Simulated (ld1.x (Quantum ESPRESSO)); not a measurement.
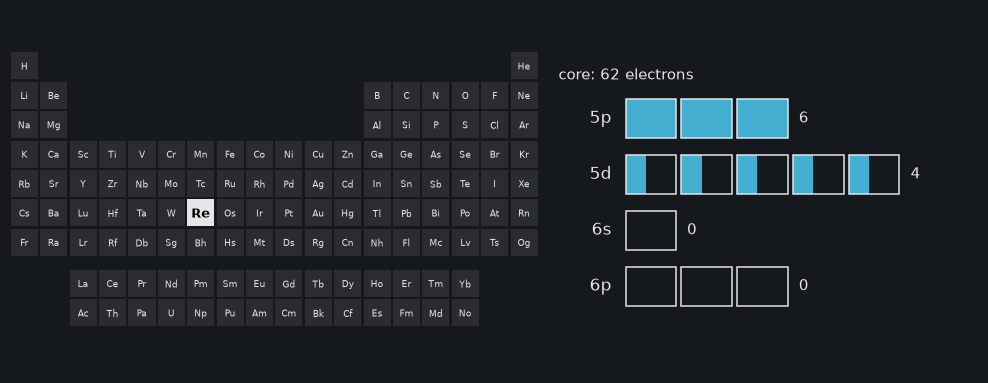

Left, the place of rhenium in the periodic table; right, the valence shells of the reference configuration: a box for each of the 2l + 1 orbitals, shaded by the share of the shell that is filled, with the electron count at the right.

Re: pseudopotential generation (part 1 of 2)

- system: rhenium (Re, Z = 75), core [Kr] 4d10 4f14 5s2, reference valence 5p6 5d4 6s0 6p0 (an ion of charge +3), valence charge 13.
- method: TM potential, PBEsol, scalar-relativistic, made with ld1.x (Quantum ESPRESSO) 7.5

**Input**
```
 &input
   title='Re', zed=75., rel=1, dft='PBESOL', iswitch=3,
   config='[Xe] 4f14 5d4 6s0 6p0',
   nld=3, rlderiv=2.70, eminld=-8.0, emaxld=5.0, deld=0.04
 /
 &inputp
   pseudotype=2, tm=.true., lloc=-1, rcloc=1.15,
   nlcc=.false.,
   file_pseudopw='Re.UPF', file_wfcaegen='ae.wfc', file_wfcncgen='nc.wfc', file_beta='beta', file_chi='chi'
 /
3
6S  1  0   0.00   0.00  2.50  2.50  0.0
5P  2  1   6.00   0.00  1.50  1.50  0.0
5D  3  2   4.00   0.00  1.95  1.95  0.0
 &test
   configts(1)='5p6 5d4 6s0 6p0'
 /
```

**Input of the test run**
```
 &input
   title='Re', zed=75., rel=1, dft='PBESOL', iswitch=2,
   config='[Xe] 4f14 5d4 6s0 6p0'
 /
 &test
   file_pseudo='Re.UPF', nconf=8,
   configts(1)='5p6 5d4 6s0 6p0',
   configts(2)='5p6 5d5 6s2 6p0',
   configts(3)='5p6 5d5 6s1 6p0',
   configts(4)='5p6 5d5 6s0 6p0',
   configts(5)='5p6 5d3 6s0 6p0',
   configts(6)='5p6 5d6 6s1 6p0',
   configts(7)='5p5 5d5 6s2 6p0',
   configts(8)='5p6 5d5.5 6s1.5 6p0'
 /
```

Launched with:
```bash
ld1.x < Re.in > Re.out
```

**Log**
```
     Program LD1 v.7.5
     --------------------------- All-electron run ----------------------------

     Re
     scalar relativistic calculation

     atomic number is 75.00
     dft =PBESOL   lsd =0 sic =0 latt =0  beta=0.20 tr2=1.0E-14
     Exchange-correlation= PBESOL
                           (   1   4  10   8   0   0   0)
     mesh =1275 r(mesh) = 100.23444 a.u. xmin = -7.00 dx = 0.01250
     1 Ry =  13.60569312 eV, c = 137.03599908

     n l     nl                  e(Ry)          e(Ha)          e(eV)
     1 0     1S 1( 2.00)     -5267.7632     -2633.8816    -71671.5698
     2 0     2S 1( 2.00)      -915.1738      -457.5869    -12451.5738
     2 1     2P 1( 6.00)      -798.9620      -399.4810    -10870.4314
     3 0     3S 1( 2.00)      -213.5579      -106.7789     -2905.6030
     3 1     3P 1( 6.00)      -179.2984       -89.6492     -2439.4784
     4 0     4S 1( 2.00)       -46.2872       -23.1436      -629.7691
     4 1     4P 1( 6.00)       -35.0502       -17.5251      -476.8828
     3 2     3D 1(10.00)      -140.4658       -70.2329     -1911.1347
     5 0     5S 1( 2.00)        -8.4579        -4.2290      -115.0759
     5 1     5P 1( 6.00)        -5.6279        -2.8139       -76.5709
     4 2     4D 1(10.00)       -20.9595       -10.4797      -285.1680
     4 3     4F 1(14.00)        -5.3148        -2.6574       -72.3110
     5 2     5D 1( 4.00)        -2.4319        -1.2159       -33.0876
     6 0     6S 1( 0.00)        -2.1563        -1.0781       -29.3374
     6 1     6P 1( 0.00)        -1.5659        -0.7830       -21.3057

     final scf error:  8.1E-15 reached in  22 iterations

     Etot =  -33370.888725 Ry,  -16685.444363 Ha, -454034.071240 eV

     Ekin =   36882.621633 Ry,   18441.310817 Ha,  501813.631512 eV
     Encl =  -82466.440410 Ry,  -41233.220205 Ha,-1122013.081160 eV
     Eh   =   12862.310171 Ry,    6431.155085 Ha,  175000.645034 eV
     Exc  =    -649.380119 Ry,    -324.690060 Ha,   -8835.266626 eV

     normalization and overlap integrals

     s(1S/1S) =  1.000000  <r> =   0.0180  <r2> =    0.0004  r(max) =   0.0112
     s(2S/2S) =  1.000000  <r> =   0.0762  <r2> =    0.0069  r(max) =   0.0644
     s(2P/2P) =  1.000000  <r> =   0.0684  <r2> =    0.0057  r(max) =   0.0527
     s(3S/3S) =  1.000000  <r> =   0.1975  <r2> =    0.0446  r(max) =   0.1818
     s(3P/3P) =  1.000000  <r> =   0.1979  <r2> =    0.0454  r(max) =   0.1795
     s(4S/4S) =  1.000000  <r> =   0.4406  <r2> =    0.2192  r(max) =   0.4148
     s(4P/4P) =  1.000000  <r> =   0.4687  <r2> =    0.2499  r(max) =   0.4306
     s(3D/3D) =  1.000000  <r> =   0.1793  <r2> =    0.0377  r(max) =   0.1470
     s(5S/5S) =  1.000000  <r> =   1.0326  <r2> =    1.1966  r(max) =   0.9347
     s(5P/5P) =  1.000000  <r> =   1.1963  <r2> =    1.6173  r(max) =   1.0592
     s(4D/4D) =  1.000000  <r> =   0.5001  <r2> =    0.2896  r(max) =   0.4415
     s(4F/4F) =  1.000000  <r> =   0.5797  <r2> =    0.4174  r(max) =   0.4148
     s(5D/5D) =  1.000000  <r> =   1.6748  <r2> =    3.2434  r(max) =   1.3771
     s(6S/6S) =  1.000000  <r> =   2.5198  <r2> =    7.0844  r(max) =   2.2991
     s(6P/6P) =  1.000000  <r> =   3.0595  <r2> =   10.4535  r(max) =   2.7732

     ------------------------ End of All-electron run ------------------------

     --------------------- Generating NC pseudopotential ---------------------

      Generating local potential from pseudized AE potential:
      Matching radius rcloc =   1.1500

      Local pseudo, rcloc= 1.142 Estimated cut-off energy=    18.46 Ry

      Wfc   6S  rcut= 2.478  Using Troullier-Martins method

      Wfc   5P  rcut= 1.503  Using Troullier-Martins method

      Wfc   5D  rcut= 1.930  Using Troullier-Martins method

     ------------------- End of pseudopotential generation -------------------

     --------------------------- All-electron run ----------------------------

     Re
     scalar relativistic calculation

     atomic number is 75.00
     dft =PBESOL   lsd =0 sic =0 latt =0  beta=0.20 tr2=1.0E-14
     Exchange-correlation= PBESOL
                           (   1   4  10   8   0   0   0)
     mesh =1275 r(mesh) = 100.23444 a.u. xmin = -7.00 dx = 0.01250
     1 Ry =  13.60569312 eV, c = 137.03599908

     n l     nl                  e(Ry)          e(Ha)          e(eV)
     1 0     1S 1( 2.00)     -5267.7632     -2633.8816    -71671.5698
     2 0     2S 1( 2.00)      -915.1738      -457.5869    -12451.5738
     2 1     2P 1( 6.00)      -798.9620      -399.4810    -10870.4314
     3 0     3S 1( 2.00)      -213.5579      -106.7789     -2905.6030
     3 1     3P 1( 6.00)      -179.2984       -89.6492     -2439.4784
     4 0     4S 1( 2.00)       -46.2872       -23.1436      -629.7691
     4 1     4P 1( 6.00)       -35.0502       -17.5251      -476.8828
     3 2     3D 1(10.00)      -140.4658       -70.2329     -1911.1347
     5 0     5S 1( 2.00)        -8.4579        -4.2290      -115.0759
     5 1     5P 1( 6.00)        -5.6279        -2.8139       -76.5709
     4 2     4D 1(10.00)       -20.9595       -10.4797      -285.1680
     4 3     4F 1(14.00)        -5.3148        -2.6574       -72.3110
     5 2     5D 1( 4.00)        -2.4319        -1.2159       -33.0876
     6 0     6S 1( 0.00)        -2.1563        -1.0781       -29.3374
     6 1     6P 1( 0.00)        -1.5659        -0.7830       -21.3057

     final scf error:  8.1E-15 reached in  22 iterations

     Etot =  -33370.888725 Ry,  -16685.444363 Ha, -454034.071240 eV

     Ekin =   36882.621633 Ry,   18441.310817 Ha,  501813.631512 eV
     Encl =  -82466.440410 Ry,  -41233.220205 Ha,-1122013.081160 eV
     Eh   =   12862.310171 Ry,    6431.155085 Ha,  175000.645034 eV
     Exc  =    -649.380119 Ry,    -324.690060 Ha,   -8835.266626 eV

     normalization and overlap integrals

     s(1S/1S) =  1.000000  <r> =   0.0180  <r2> =    0.0004  r(max) =   0.0112
     s(2S/2S) =  1.000000  <r> =   0.0762  <r2> =    0.0069  r(max) =   0.0644
     s(2P/2P) =  1.000000  <r> =   0.0684  <r2> =    0.0057  r(max) =   0.0527
     s(3S/3S) =  1.000000  <r> =   0.1975  <r2> =    0.0446  r(max) =   0.1818
     s(3P/3P) =  1.000000  <r> =   0.1979  <r2> =    0.0454  r(max) =   0.1795
     s(4S/4S) =  1.000000  <r> =   0.4406  <r2> =    0.2192  r(max) =   0.4148
     s(4P/4P) =  1.000000  <r> =   0.4687  <r2> =    0.2499  r(max) =   0.4306
     s(3D/3D) =  1.000000  <r> =   0.1793  <r2> =    0.0377  r(max) =   0.1470
     s(5S/5S) =  1.000000  <r> =   1.0326  <r2> =    1.1966  r(max) =   0.9347
     s(5P/5P) =  1.000000  <r> =   1.1963  <r2> =    1.6173  r(max) =   1.0592
     s(4D/4D) =  1.000000  <r> =   0.5001  <r2> =    0.2896  r(max) =   0.4415
     s(4F/4F) =  1.000000  <r> =   0.5797  <r2> =    0.4174  r(max) =   0.4148
     s(5D/5D) =  1.000000  <r> =   1.6748  <r2> =    3.2434  r(max) =   1.3771
     s(6S/6S) =  1.000000  <r> =   2.5198  <r2> =    7.0844  r(max) =   2.2991
     s(6P/6P) =  1.000000  <r> =   3.0595  <r2> =   10.4535  r(max) =   2.7732

     ------------------------ End of All-electron run ------------------------

     Computing logarithmic derivative in   2.68796
     Computing logarithmic derivative in   2.68796
     Computing the partial wave expansion
     R is outside the sphere for l=    0 j= 0.00
     R is outside the sphere for l=    1 j= 0.00
     R is outside the sphere for l=    2 j= 0.00

     ---------------------- Testing the pseudopotential ----------------------

     Re
     scalar relativistic calculation

     atomic number is 75.00   valence charge is 13.00
     dft =PBESOL   lsd =0 sic =0 latt =0  beta=0.20 tr2=1.0E-14
     mesh =1275 r(mesh) = 100.23444 xmin = -7.00 dx = 0.01250

     n l     nl             e AE (Ry)        e PS (Ry)    De AE-PS (Ry)
     2 1     5P   1( 6.00)       -5.62786       -5.62788        0.00002
     3 2     5D   1( 4.00)       -2.43189       -2.43190        0.00001
     1 0     6S   1( 0.00)       -2.15626       -2.15626        0.00000
     3 1     6P   1( 0.00)       -1.56594       -1.58705        0.02111  !

     eps = 5.4E-15  iter =  4

     Etot =  -33370.888725 Ry,  -16685.444363 Ha, -454034.071240 eV
     Etotps =  -105.245663 Ry,     -52.622831 Ha,   -1431.940189 eV

     Ekin =      40.648037 Ry,      20.324018 Ha,     553.044715 eV
     Encl =    -221.936849 Ry,    -110.968425 Ha,   -3019.604661 eV
     Ehrt =      65.108349 Ry,      32.554175 Ha,     885.844222 eV
     Ecxc =     -11.030296 Ry,      -5.515148 Ha,    -150.074827 eV
     Epseu=      21.965096 Ry,      10.982548 Ha,     298.850361 eV

     ---------------------- End of pseudopotential test ----------------------
```

**Output of the test run (extracts)**
```
     ---------------------- Testing the pseudopotential ----------------------

     Re
     scalar relativistic calculation

     atomic number is 75.00   valence charge is 13.00
     dft =PBESOL   lsd =0 sic =0 latt =0  beta=0.20 tr2=1.0E-14
     mesh =1275 r(mesh) = 100.23444 xmin = -7.00 dx = 0.01250

     n l     nl             e AE (Ry)        e PS (Ry)    De AE-PS (Ry)
     2 1     5P   1( 6.00)       -5.62786       -5.62788        0.00002
     3 2     5D   1( 4.00)       -2.43189       -2.43190        0.00000
     1 0     6S   1( 0.00)       -2.15626       -2.15626        0.00000
     3 1     6P   1( 0.00)       -1.56594       -1.58705        0.02111  !

     eps = 7.3E-15  iter =  4

     Etot =  -33370.888725 Ry,  -16685.444363 Ha, -454034.071239 eV
     Etotps =  -105.245661 Ry,     -52.622831 Ha,   -1431.940172 eV

     Ekin =      40.648038 Ry,      20.324019 Ha,     553.044734 eV
     Encl =    -221.936850 Ry,    -110.968425 Ha,   -3019.604671 eV
     Ehrt =      65.108350 Ry,      32.554175 Ha,     885.844224 eV
     Ecxc =     -11.030296 Ry,      -5.515148 Ha,    -150.074827 eV
     Epseu=      21.965097 Ry,      10.982548 Ha,     298.850368 eV

     ---------------------- End of pseudopotential test ----------------------

     ---------------------- Testing the pseudopotential ----------------------

     Re
     scalar relativistic calculation

     atomic number is 75.00   valence charge is 13.00
     dft =PBESOL   lsd =0 sic =0 latt =0  beta=0.20 tr2=1.0E-14
     mesh =1275 r(mesh) = 100.23444 xmin = -7.00 dx = 0.01250

     n l     nl             e AE (Ry)        e PS (Ry)    De AE-PS (Ry)
     2 1     5P   1( 6.00)       -3.45674      -10.20952        6.75278  !
     3 2     5D   1( 5.00)       -0.39678       -0.88913        0.49235  !
     1 0     6S   1( 2.00)       -0.43955       -0.43955        0.00000
     3 1     6P   1( 0.00)       -0.09452       -0.12288        0.02836  !

     eps = 7.1E-15  iter = 49

     Etot =  -33374.768986 Ry,  -16687.384493 Ha, -454086.864870 eV
     Etotps =   -92.878513 Ry,     -46.439256 Ha,   -1263.676543 eV
     dEtot_ae =      -3.880260 Ry
     dEtot_ps =      12.367149 Ry,   Delta E=     -16.247409 Ry

     Ekin =      20.931273 Ry,      10.465637 Ha,     284.784481 eV
     Encl =    -156.455944 Ry,     -78.227972 Ha,   -2128.691566 eV
     Ehrt =      28.372422 Ry,      14.186211 Ha,     386.026462 eV
     Ecxc =      -6.901224 Ry,      -3.450612 Ha,     -93.895931 eV
     Epseu=      21.174960 Ry,      10.587480 Ha,     288.100011 eV

     ---------------------- End of pseudopotential test ----------------------

     ---------------------- Testing the pseudopotential ----------------------

     Re
     scalar relativistic calculation

     atomic number is 75.00   valence charge is 13.00
     dft =PBESOL   lsd =0 sic =0 latt =0  beta=0.20 tr2=1.0E-14
     mesh =1275 r(mesh) = 100.23444 xmin = -7.00 dx = 0.01250

     n l     nl             e AE (Ry)        e PS (Ry)    De AE-PS (Ry)
     2 1     5P   1( 6.00)       -4.03112       -4.67878        0.64767  !
     3 2     5D   1( 5.00)       -0.95461       -1.57648        0.62187  !
     1 0     6S   1( 1.00)       -0.93554       -0.93554        0.00000
     3 1     6P   1( 0.00)       -0.50957       -0.40825       -0.10132  !

     eps = 4.5E-15  iter = 17

     Etot =  -33374.086003 Ry,  -16687.043002 Ha, -454077.572420 eV
     Etotps =  -108.177636 Ry,     -54.088818 Ha,   -1471.831714 eV
     dEtot_ae =      -3.197278 Ry
     dEtot_ps =      -2.931974 Ry,   Delta E=      -0.265304 Ry

     Ekin =      41.698731 Ry,      20.849365 Ha,     567.340132 eV
     Encl =    -234.840072 Ry,    -117.420036 Ha,   -3195.161949 eV
     Ehrt =      74.908631 Ry,      37.454316 Ha,    1019.183846 eV
     Ecxc =     -11.869083 Ry,      -5.934542 Ha,    -161.487102 eV
     Epseu=      21.924157 Ry,      10.962079 Ha,     298.293358 eV

     ---------------------- End of pseudopotential test ----------------------

     ---------------------- Testing the pseudopotential ----------------------

     Re
     scalar relativistic calculation

     atomic number is 75.00   valence charge is 13.00
     dft =PBESOL   lsd =0 sic =0 latt =0  beta=0.20 tr2=1.0E-14
     mesh =1275 r(mesh) = 100.23444 xmin = -7.00 dx = 0.01250

     n l     nl             e AE (Ry)        e PS (Ry)    De AE-PS (Ry)
     2 1     5P   1( 6.00)       -4.68051       -4.67878       -0.00173
     3 2     5D   1( 5.00)       -1.57624       -1.57648        0.00024
     1 0     6S   1( 0.00)       -1.47335       -1.47335        0.00000
     3 1     6P   1( 0.00)       -0.97572       -0.98836        0.01264  !

     eps = 5.2E-16  iter = 10

     Etot =  -33372.884760 Ry,  -16686.442380 Ha, -454061.228672 eV
     Etotps =  -107.242099 Ry,     -53.621049 Ha,   -1459.103084 eV
     dEtot_ae =      -1.996034 Ry
     dEtot_ps =      -1.996437 Ry,   Delta E=       0.000403 Ry

     Ekin =      42.634267 Ry,      21.317134 Ha,     580.068759 eV
     Encl =    -234.840072 Ry,    -117.420036 Ha,   -3195.161947 eV
     Ehrt =      74.908631 Ry,      37.454315 Ha,    1019.183842 eV
     Ecxc =     -11.869083 Ry,      -5.934541 Ha,    -161.487101 eV
     Epseu=      21.924158 Ry,      10.962079 Ha,     298.293362 eV

     ---------------------- End of pseudopotential test ----------------------
```

(Continued in part 2.) Outcome of the run: generated, with a ghost state.

The run behind this took 3.7 s (wall time) on one thread (processor not recorded).
